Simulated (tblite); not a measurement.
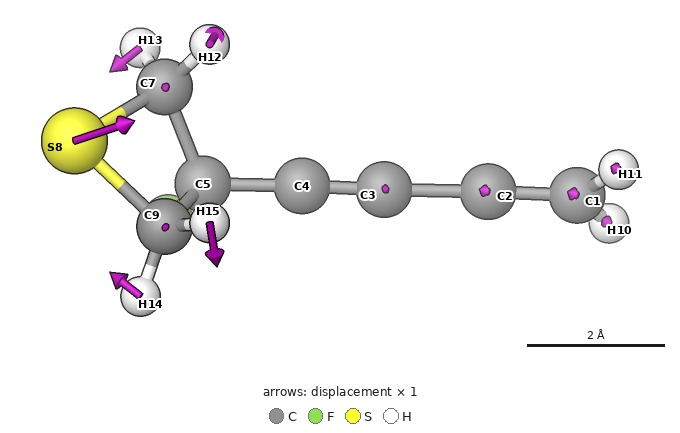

This is a relaxation of C₇H₆FS (multiplicity 2). The starting structure is drawn; purple arrows show the displacements, at their true length. The two geometries are superimposed by the best rigid fit.

A ball-and-stick model, seen at a tilt.

These are results of tblite, GFN2-xTB geometry optimisation, gas phase, not measurements. 

Atoms of which element are displaced furthest, and by how much?

Sulfur: up to 1.14 Å, against 0.75 Å for hydrogen.

What happened in the run?

The S atom moves most after the best rigid fit: 1.14 Å. Largest moves by element: S 1.14 Å, H 0.75 Å, C 0.20 Å, F 0.03 Å. Some distances before and after: C–C 1.528 → 1.307 Å, C–F 1.358 → 1.399 Å, C–C 1.573 → 1.538 Å, C–C 1.207 → 1.232 Å. Among the angles between lasting bonds that change: H–C–H 119.9° → 115.4°, C–C–C 91.8° → 96.2°, F–C–C 115.0° → 110.9°. Over 75 geometry steps the energy falls by 27.3 kcal/mol.

The GFN2-xTB geometry optimisation behind this (15 atoms in its input) took 0.51 s of wall time on one thread of Arm Neoverse V1, with a peak memory of 0.18 GiB. The host was shared with other jobs.
